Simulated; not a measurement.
# ZnO$_{2}$ (slab): what the fields show

Input

```
crystal:
  lattice:
    - [3.2718507662, 0.0, 0.0]
    - [-1.6359253831, 2.8335058809, 0.0]
    - [0.0, 0.0, 17.0]
  atoms:
    - { symbol: Zn, position: [0.3333333333, 0.6666666667, 0.2352941176] }
    - { symbol: O, position: [0.6666666667, 0.3333333333, 0.2352941176] }
    - { symbol: O, position: [0.4444444444, 0.5555555556, 0.3782352941], spin: 2.0 }
basis:
  ecutwfc: 420
kpoints:
  mp_grid: { grid: [9, 9, 1] }
hamiltonian:
  xc: pbe
  pseudopotentials: { kind: paw, paw: { folder: soft_1 } }
  dispersion: d3bj
scf:
  occupations: { method: gaussian, width: 0.05 }
output:
  forces: true
  eigenvalues: true
  populations: true
  write_density: true
  write_potential: true
  elf: true
  volumetric_format: npy
magnetization:
  spin_polarized: true
efield:
  axis: 3
  dipole_correction: true
  ramp_width: 0.04
```

Launched as:

```sh
dft run input.yaml --threads 1 --pin off --max-ram 3072MiB --backend cpu --events-out ev --progress --plain --runs-dir out
```

A point of a scan over the structure, not its minimum; not relaxed (largest force 0.9 eV/Å); PAW files of the earlier set (soft_1); spin-polarised.

Level of theory: DFT PBE+D3(BJ), scalar-relativistic, plane waves, PAW.

Core electrons are frozen (PAW), and the valence fields are smoothed inside the atomic spheres.

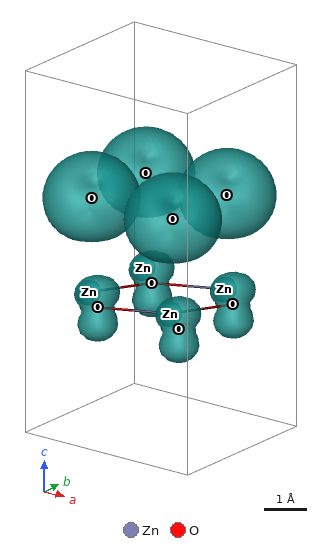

Figure 1. Isosurfaces of the spin density at +0.04 (teal) and −0.04 e/Å³ (pink), seen slightly off an axis. Sticks mark near contacts.

> Describe the spin distribution.

The spin density sits on O: +1.7 μB in one cell of 3 atoms, with smaller moments on other sites: O (up to +0.14 μB): a single local moment. The cell of the calculation (3 atoms) carries 2.0 μB of net spin moment. Only one sign reaches the isovalue.

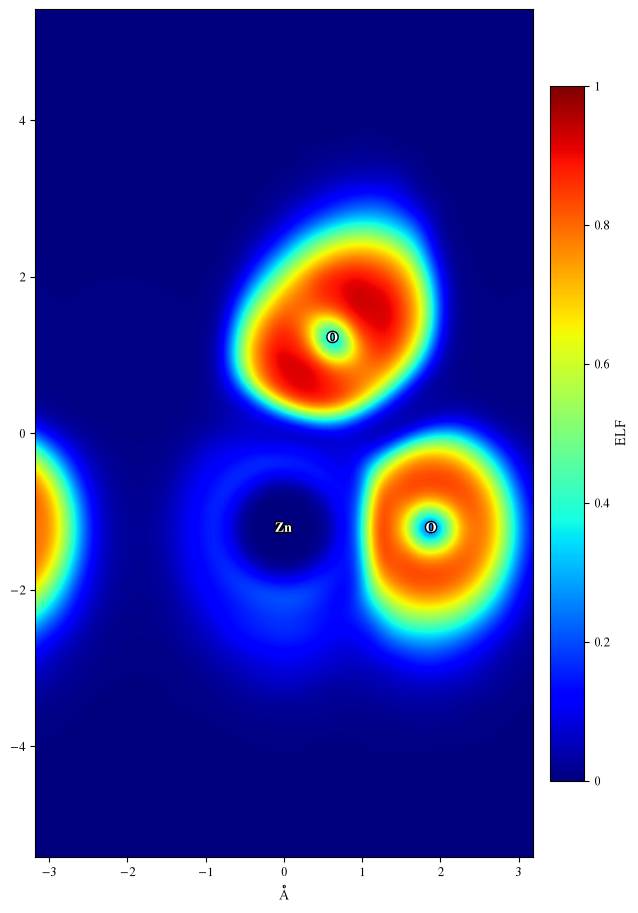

Figure 2. Electron localisation function on the (110) plane of the calculation cell, a cut from vacuum to vacuum.

> Interpret the plot.

Atoms in the plane: Zn and O. Zn–O (1.89 Å): the ELF peaks at about 0.85 in the valence shell of O, 0.6 Å from its nucleus, and is about 0.25 at the midpoint; no localised pair shows between them. The ELF also peaks beside O, away from the bonds: non-bonding electrons, paired or unpaired.

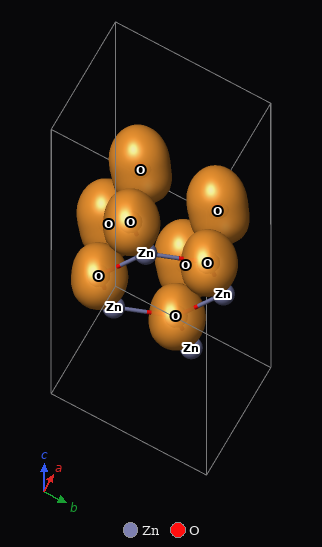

Figure 3. Isosurface of the electron localisation function at 0.65 (orange), seen at an oblique angle. Only the valence region is drawn (cores and ρ < 0.01 e/Å³ removed). Sticks mark near contacts.

> Where are the electrons localised?

The ELF exceeds this value in two regions wrapped around O (the valence shell of each), counted in one cell of 3 atoms. Counts are for one cell; the picture repeats the cell along the surface.

> Does the calculation give a band gap?

It is metallic or semimetallic at this level of theory: no gap opens.

Cost: a run of the PBE+D3(BJ) single point behind this (3 atoms in its input) took 24 s (wall time) on one thread of Arm Neoverse V2, with a peak memory of 0.42 GiB. The host was shared, so the time is rough. The program was a development build.
